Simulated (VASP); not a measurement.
# SnS monolayer and its bilayer, part 3 of 6

What are the lattice, gap and band positions of SnS monolayer, and what does a second sheet change?

VASP 6.6.1, plane waves and PAW; the level of theory is named at each step.

So far, least gap on mesh and path (eV): step 4 (vacuum level and density of states) 1.38.

### 5. The slab in a field, field -0.1

Level of this step: optB86b-vdW; plane waves and PAW (Sn, S) (VASP).

A field across the slab, with the atoms held, gives the electronic response: the dipole changes linearly with the field, and the energy has a linear term from the slab's own dipole and a quadratic one from its polarisability.

INCAR

```
SYSTEM = SnS
PREC = Normal
ENCUT = 350
EDIFF = 1E-06
NELM = 120
ISMEAR = 0
SIGMA = 0.03
LREAL = .FALSE.
ALGO = Fast
GGA = MK
AGGAC = 0
LUSE_VDW = .TRUE.
PARAM1 = 0.1234
PARAM2 = 1
LASPH = .TRUE.
NBANDS = 16
LORBIT = 11
LWAVE = .FALSE.
LCHARG = .FALSE.
KPAR = 4
IDIPOL = 3
LDIPOL = .TRUE.
DIPOL = 0.5 0.5 0.5
EFIELD = -0.1
```

POSCAR

```
SnS
1.0
    4.1421318310      0.0000000000      0.0000000000
    0.0000000000      4.0561850646      0.0000000000
    0.0000000000      0.0000000000     22.0000000000
Sn S
2 2
Direct
    0.0869687100      0.0000000000      0.5670216501
    0.5869687100      0.5000000000      0.4329783499
    0.5330312900      0.5000000000      0.5498924463
    0.0330312900      0.0000000000      0.4501075537
```

KPOINTS

```
Automatic mesh
0
Gamma
7 8 1
0 0 0
```

PAW data sets: Sn and S (PBE family, release 64).

Launch:

```sh
> mpirun -np 4 vasp_std
```

The program printed:

```text
[... set-up lines as in an earlier step ...]
 entering main loop
       N       E                     dE             d eps       ncg     rms          rms(c)
DAV:   1     0.130961984358E+03    0.13096E+03   -0.49140E+03   640   0.629E+02
DAV:   2     0.106454689415E+02   -0.12032E+03   -0.11397E+03   976   0.132E+02
DAV:   3    -0.963899349770E+01   -0.20284E+02   -0.20075E+02   816   0.644E+01
DAV:   4    -0.102973383856E+02   -0.65834E+00   -0.65550E+00   880   0.145E+01
DAV:   5    -0.103121122000E+02   -0.14774E-01   -0.14769E-01   864   0.219E+00    0.777E+00
RMM:   6    -0.946090044128E+01    0.85121E+00   -0.14676E+00   679   0.495E+00    0.513E+00
RMM:   7    -0.945188821208E+01    0.90122E-02   -0.55652E-01   730   0.314E+00    0.216E+00
RMM:   8    -0.942790017197E+01    0.23988E-01   -0.93709E-02   736   0.160E+00    0.368E-01
RMM:   9    -0.942341567597E+01    0.44845E-02   -0.93786E-03   831   0.585E-01    0.106E-01
RMM:  10    -0.942086522401E+01    0.25505E-02   -0.44248E-03   831   0.318E-01    0.717E-02
RMM:  11    -0.941871911039E+01    0.21461E-02   -0.26827E-03   840   0.224E-01    0.471E-02
RMM:  12    -0.941737615655E+01    0.13430E-02   -0.13259E-03   861   0.162E-01    0.275E-02
RMM:  13    -0.941736167271E+01    0.14484E-04   -0.51285E-04   839   0.113E-01    0.152E-02
RMM:  14    -0.941733440109E+01    0.27272E-04   -0.19273E-04   811   0.931E-02    0.132E-02
RMM:  15    -0.941738104234E+01   -0.46641E-04   -0.10201E-04   816   0.686E-02    0.391E-03
RMM:  16    -0.941744287521E+01   -0.61833E-04   -0.24319E-05   782   0.272E-02    0.286E-03
RMM:  17    -0.941748812178E+01   -0.45247E-04   -0.15885E-05   753   0.195E-02    0.130E-03
RMM:  18    -0.941752191923E+01   -0.33797E-04   -0.78636E-06   710   0.104E-02    0.683E-04
RMM:  19    -0.941753220722E+01   -0.10288E-04   -0.21721E-06   661   0.601E-03    0.532E-04
RMM:  20    -0.941753494054E+01   -0.27333E-05   -0.99196E-07   641   0.374E-03    0.215E-04
RMM:  21    -0.941753517132E+01   -0.23079E-06   -0.28105E-07   480   0.193E-03
   1 F= -.94175352E+01 E0= -.94175352E+01  d E =-.459206E-13
```

Run time: 78 s. Hardware: 4 MPI ranks of AMD EPYC 7R43, shared host; peak memory 1.8 GiB.

From OUTCAR (step 5):

```text
   NELECT =      20.0000    total number of electrons

 dipolmoment           0.000000      0.000000     -0.051185 electrons x Angstroem

 E-fermi :  -2.2232

 k-point     1 :       0.0000    0.0000    0.0000
  band No.  band energies     occupation
    ...
      6      -5.4925      2.00000
      7      -5.4630      2.00000
      8      -4.0699      2.00000
      9      -4.0466      2.00000
     10      -2.3659      2.00000
     11      -0.9427      0.00000
     12       0.9441      0.00000
     13       1.4207      0.00000
     14       1.7392      0.00000
     15       2.0817      0.00000
    ...

Total vdW correction in eV:      6.1131817

  Total        0.0479067     -0.0062746      0.0033938      0.0000000      0.0000000     -0.0003929
  in kB        0.2076548     -0.0271976      0.0147105      0.0000000      0.0000000     -0.0017028
  external PRESSURE =       0.0650559 kB  Pullay stress =       0.0000000 kB

 POSITION                                       TOTAL-FORCE (eV/Angst)
 -----------------------------------------------------------------------------------
      0.36024      0.00000     12.47448        -0.010285      0.000000      0.034816
      2.43130      2.02809      9.52552        -0.004390      0.000000      0.019012
      2.20789      2.02809     12.09763         0.011121      0.000000     -0.028062
      0.13682      0.00000      9.90237         0.003554      0.000000     -0.025765
 -----------------------------------------------------------------------------------
    total drift:                                0.002055      0.000000      0.000155

  FREE ENERGIE OF THE ION-ELECTRON SYSTEM (eV)
  ---------------------------------------------------
  free  energy   TOTEN  =        -9.4175351713 eV

  energy  without entropy=       -9.4175351713  energy(sigma->0) =       -9.41753517

Total vdW correction in eV:      6.1131797

 vacuum level on the upper side and lower side of the slab         2.703         1.130

[... 9 parts as in an earlier step ...]

[... 8 further parts left out ...]
```

This step gave:

| Item | Value |
| --- | --- |
| free energy (TOTEN) | -9.418 eV |
| Fermi energy | -2.223 eV |
| dipole moment | 0, 0, -0.05119 e·Å |
| gap on the k-mesh | 1.423 eV |
| least direct gap on the k-mesh | 1.423 eV |

VASP counts the dipole in electrons times Å, so a positive number points the physical dipole along −c. A positive EFIELD is likewise a physical field along −c.

Energy at zero smearing: -9.41754 eV.

### 6. The slab in a field, field 0.1

INCAR: that of step 5 with these lines changed.

```diff
@@ -23,2 +23,2 @@
 DIPOL = 0.5 0.5 0.5
-EFIELD = -0.1
+EFIELD = 0.1
```

POSCAR is that of step 5.

KPOINTS is that of step 5.

Launch:

```sh
> mpirun -np 4 vasp_std
```

The program printed:

```text
[... set-up lines as in an earlier step ...]
 entering main loop
       N       E                     dE             d eps       ncg     rms          rms(c)
DAV:   1     0.130949461100E+03    0.13095E+03   -0.49159E+03   640   0.629E+02
DAV:   2     0.100521428288E+02   -0.12090E+03   -0.11425E+03  1008   0.132E+02
DAV:   3    -0.967277667449E+01   -0.19725E+02   -0.19535E+02   832   0.642E+01
DAV:   4    -0.102977189381E+02   -0.62494E+00   -0.62260E+00   848   0.140E+01
[...]
RMM:  19    -0.941753261205E+01   -0.10705E-04   -0.24261E-06   660   0.605E-03    0.340E-04
RMM:  20    -0.941753477332E+01   -0.21613E-05   -0.11618E-06   647   0.375E-03    0.168E-04
RMM:  21    -0.941753493076E+01   -0.15744E-06   -0.33748E-07   495   0.199E-03
   1 F= -.94175349E+01 E0= -.94175349E+01  d E =-.461442E-13
```

The job ended after 78 s (4 MPI ranks; peak memory 1.8 GiB).

Parts of OUTCAR (step 6):

```text
  Total        0.0479500     -0.0062280      0.0035018      0.0000000      0.0000000      0.0003962
  in kB        0.2078428     -0.0269955      0.0151786      0.0000000      0.0000000      0.0017174
  external PRESSURE =       0.0653420 kB  Pullay stress =       0.0000000 kB

 POSITION                                       TOTAL-FORCE (eV/Angst)
 -----------------------------------------------------------------------------------
      0.36024      0.00000     12.47448        -0.004394      0.000000     -0.019007
      2.43130      2.02809      9.52552        -0.010291      0.000000     -0.034820
      2.20789      2.02809     12.09763         0.003551      0.000000      0.025787
      0.13682      0.00000      9.90237         0.011134      0.000000      0.028039
 -----------------------------------------------------------------------------------
    total drift:                                0.002073      0.000000     -0.000173

  FREE ENERGIE OF THE ION-ELECTRON SYSTEM (eV)
  ---------------------------------------------------
  free  energy   TOTEN  =        -9.4175349308 eV

  energy  without entropy=       -9.4175349308  energy(sigma->0) =       -9.41753493

[... 2 parts as in an earlier step ...]

[... 1 further part left out ...]
[key lines of the parts left out:]
E-fermi :  -2.2233
```

Numbers from this step:

- dipole moment: 0, 0, 0.05119 e·Å

Energy at zero smearing: -9.41753 eV.

### 7. With spin-orbit coupling

This step: optB86b-vdW, spin-orbit coupling; plane waves and PAW (Sn, S) (VASP 6.6.1).

For heavy elements spin-orbit coupling shifts the highest filled levels.

INCAR: that of step 6 with these lines changed.

```diff
@@ -15,4 +15,7 @@
 LASPH = .TRUE.
-NBANDS = 16
-LORBIT = 11
+LNONCOLLINEAR = .TRUE.
+MAGMOM = 0 0 0 0 0 0 0 0 0 0 0 0
+NBANDS = 32
+GGA_COMPAT = .FALSE.
+LSORBIT = .TRUE.
 LWAVE = .FALSE.
@@ -23,2 +26 @@
 DIPOL = 0.5 0.5 0.5
-EFIELD = 0.1
```

POSCAR is that of step 6.

KPOINTS is that of step 6.

KPOINTS_OPT

```
Line mode
14
Line-mode
Reciprocal
  0.00000000   0.00000000   0.00000000 GAMMA
 -0.50000000   0.00000000   0.00000000 X

 -0.50000000   0.00000000   0.00000000 X
 -0.50000000  -0.50000000   0.00000000 S

 -0.50000000  -0.50000000   0.00000000 S
  0.00000000  -0.50000000   0.00000000 Y

  0.00000000  -0.50000000   0.00000000 Y
  0.00000000   0.00000000   0.00000000 GAMMA

  0.00000000   0.00000000   0.00000000 GAMMA
 -0.50000000  -0.50000000   0.00000000 S
```

Launch:

```sh
> mpirun -np 4 vasp_ncl
```

The program printed:

```text
[... set-up lines as in an earlier step ...]
 entering main loop
       N       E                     dE             d eps       ncg     rms          rms(c)
DAV:   1     0.133830812154E+03    0.13383E+03   -0.47632E+03  2240   0.632E+02
DAV:   2     0.137926673715E+02   -0.12004E+03   -0.11400E+03  3456   0.136E+02
DAV:   3    -0.920698230433E+01   -0.23000E+02   -0.22623E+02  2840   0.660E+01
DAV:   4    -0.103025837736E+02   -0.10956E+01   -0.10861E+01  2888   0.177E+01
DAV:   5    -0.103325634674E+02   -0.29980E-01   -0.29950E-01  2832   0.297E+00    0.782E+00
RMM:   6    -0.950525055930E+01    0.82731E+00   -0.14231E+00  2338   0.490E+00    0.515E+00
RMM:   7    -0.949630178948E+01    0.89488E-02   -0.53190E-01  2525   0.310E+00    0.215E+00
RMM:   8    -0.947135664314E+01    0.24945E-01   -0.75183E-02  2666   0.147E+00    0.559E-01
RMM:   9    -0.946978522768E+01    0.15714E-02   -0.77700E-03  2948   0.576E-01    0.241E-01
RMM:  10    -0.946799887790E+01    0.17863E-02   -0.40704E-03  2904   0.299E-01    0.105E-01
RMM:  11    -0.946491031965E+01    0.30886E-02   -0.30385E-03  2939   0.244E-01    0.437E-02
RMM:  12    -0.946404232082E+01    0.86800E-03   -0.12515E-03  2970   0.140E-01    0.506E-02
RMM:  13    -0.946264083479E+01    0.14015E-02   -0.83562E-04  3080   0.114E-01    0.201E-02
RMM:  14    -0.946220453137E+01    0.43630E-03   -0.29974E-04  3208   0.604E-02    0.182E-02
RMM:  15    -0.946215558824E+01    0.48943E-04   -0.65603E-05  2692   0.387E-02    0.991E-03
RMM:  16    -0.946254092845E+01   -0.38534E-03   -0.35038E-05  3038   0.253E-02    0.387E-03
RMM:  17    -0.946262370265E+01   -0.82774E-04   -0.19217E-05  2809   0.138E-02    0.193E-03
RMM:  18    -0.946265006657E+01   -0.26364E-04   -0.48375E-06  2464   0.839E-03    0.118E-03
RMM:  19    -0.946265315658E+01   -0.30900E-05   -0.60491E-07  1976   0.392E-03    0.954E-04
RMM:  20    -0.946265596345E+01   -0.28069E-05   -0.98179E-07  2464   0.588E-03    0.483E-04
RMM:  21    -0.946265611319E+01   -0.14974E-06   -0.26306E-07  2188   0.241E-03
   1 F= -.94626561E+01 E0= -.94626561E+01  d E =-.380533E-13  mag=     0.0000     0.0000    -0.0000
 Start KPOINTS_OPT (optional k-point list driver)
k-point batch [1-35\70]
       N       E                     dE             ncg
DAV:   1    -0.496653078688E+03   -0.13044E+05     2240
DAV:   2    -0.444976547567E+04   -0.39531E+04     3376
DAV:   3    -0.516430900216E+04   -0.71454E+03     2856
DAV:   4    -0.519601691472E+04   -0.31708E+02     2976
DAV:   5    -0.519685474360E+04   -0.83783E+00     2872
DAV:   6    -0.519688017989E+04   -0.25436E-01     3056
DAV:   7    -0.519688118205E+04   -0.10022E-02     2904
DAV:   8    -0.519688123541E+04   -0.53356E-04     3144
DAV:   9    -0.519688123767E+04   -0.22580E-05     2120
DAV:  10    -0.519688123782E+04   -0.15590E-06     1752
k-point batch [36-70\70]
       N       E                     dE             ncg
DAV:   1    -0.544079593660E+03   -0.98569E+04     2240
DAV:   2    -0.435598553289E+04   -0.38119E+04     3376
DAV:   3    -0.509138686176E+04   -0.73540E+03     2904
DAV:   4    -0.512441629537E+04   -0.33029E+02     3008
DAV:   5    -0.512528067877E+04   -0.86438E+00     2952
DAV:   6    -0.512530838011E+04   -0.27701E-01     3160
DAV:   7    -0.512530927602E+04   -0.89590E-03     3008
DAV:   8    -0.512530931186E+04   -0.35845E-04     3080
DAV:   9    -0.512530931306E+04   -0.12017E-05     2176
DAV:  10    -0.512530931321E+04   -0.14287E-06     1856
```

Elapsed: 4.9 min, on 4 MPI ranks; peak memory 3.7 GiB.

Parts of OUTCAR (step 7):

```text
   k-points           NKPTS =     35   k-points in BZ     NKDIM =     35   number of bands    NBANDS=     32

   NELECT =      20.0000    total number of electrons

 E-fermi :  -2.2254

 k-point     1 :       0.0000    0.0000    0.0000
  band No.  band energies     occupation
    ...
     16      -4.1267      1.00000
     17      -4.0087      1.00000
     18      -4.0087      1.00000
     19      -2.3686      1.00000
     20      -2.3686      1.00000
     21      -0.9526      0.00000
     22      -0.9526      0.00000
     23       0.9354      0.00000
     24       0.9362      0.00000
     25       1.4119      0.00000
    ...

Total vdW correction in eV:      6.1136345

  Total        0.0472812     -0.0114265     -0.0170557      0.0000000      0.0000000      0.0000000
  in kB        0.2049438     -0.0495289     -0.0739291      0.0000000      0.0000000      0.0000000
  external PRESSURE =       0.0271619 kB  Pullay stress =       0.0000000 kB

 POSITION                                       TOTAL-FORCE (eV/Angst)
 -----------------------------------------------------------------------------------
      0.36024      0.00000     12.47448        -0.004358      0.000000      0.003780
      2.43130      2.02809      9.52552        -0.004358      0.000000     -0.003780
      2.20789      2.02809     12.09763         0.004358      0.000000     -0.006879
      0.13682      0.00000      9.90237         0.004358      0.000000      0.006879
 -----------------------------------------------------------------------------------
    total drift:                                0.002199      0.000000     -0.000000

  FREE ENERGIE OF THE ION-ELECTRON SYSTEM (eV)
  ---------------------------------------------------
  free  energy   TOTEN  =        -9.4626561132 eV

  energy  without entropy=       -9.4626561132  energy(sigma->0) =       -9.46265611

Total vdW correction in eV:      6.1136470

 vacuum level on the upper side and lower side of the slab         1.413         1.413

 Spin-Orbit-Coupling matrix elements
 Ion:    1  E_soc:     -0.0463976
 Ion:    2  E_soc:     -0.0463976
 Ion:    3  E_soc:     -0.0022483
 Ion:    4  E_soc:     -0.0022483

[... 8 parts as in an earlier step ...]

[... 8 further parts left out ...]
```

This step gave:

```yaml
free_energy_toten: -9.463 eV
fermi_energy: -2.225 eV
least_gap_on_mesh_and_path: 1.366 eV
least_direct_gap_on_mesh_and_path: 1.416 eV
dipole_moment: 0, 0, 0 e·Å
```

On-site spin-orbit energy by atom:

```
atom  on-site spin-orbit energy (eV)
 Sn1                         -0.0464
 Sn2                         -0.0464
  S3                         -0.0022
  S4                         -0.0022
```

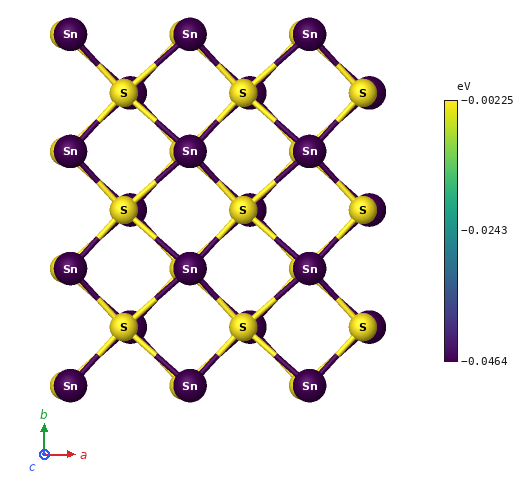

Atoms coloured by on-site spin-orbit energy. 3×3×1 cells are drawn. Some periodic images of atoms are drawn too.

The electronic bands at the labelled points (eV, zero at the valence-band top; v1 is the highest filled band, c1 the lowest empty one):

```
point     v4     v3     v2     v1    c1    c2    c3    c4
    Γ  -1.69  -1.69  -0.05  -0.05  1.37  1.37  3.25  3.25
    X  -0.39  -0.39  -0.39  -0.39  1.91  1.91  1.91  1.91
    S  -1.63  -1.63  -1.60  -1.60  3.59  3.59  3.68  3.68
    Y  -0.50  -0.50  -0.46  -0.46  1.81  1.81  1.91  1.91
    Γ  -1.69  -1.69  -0.05  -0.05  1.37  1.37  3.25  3.25
    S  -1.63  -1.63  -1.60  -1.60  3.59  3.59  3.68  3.68
```

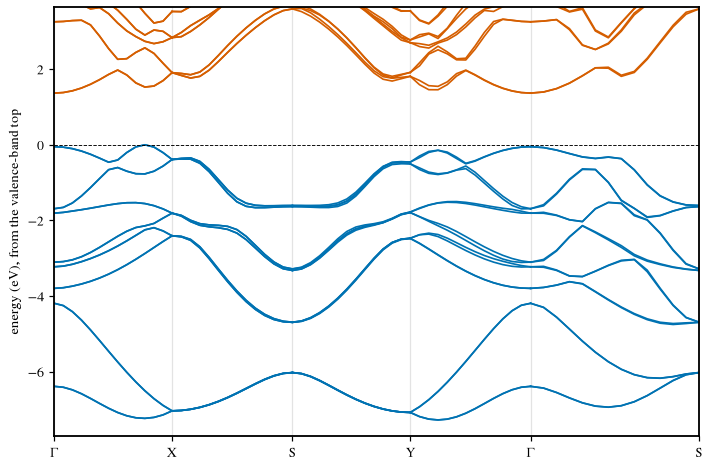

Electronic bands along the path; lines of filled and empty bands in two colours.

[end of part 3 of 6]

[Lines on the potential files, build, host, timing and source positions are cut from VASP's logs without a mark.]

[Logs are printed without paths, hosts, clocks, repeated set-up lines and the standing remarks that a program may print on its own settings, such as how far it seeks lower states.]

[Hosts, paths, dates, database ids (printed as entryN), source tags and the programs' standing remarks are cut or masked in the printed files.]

[Runs that stopped without an error message from VASP are left out.]

[In band tables of VASP the shares of atoms and orbitals are scaled to a sum of 1 inside the atoms' spheres.]
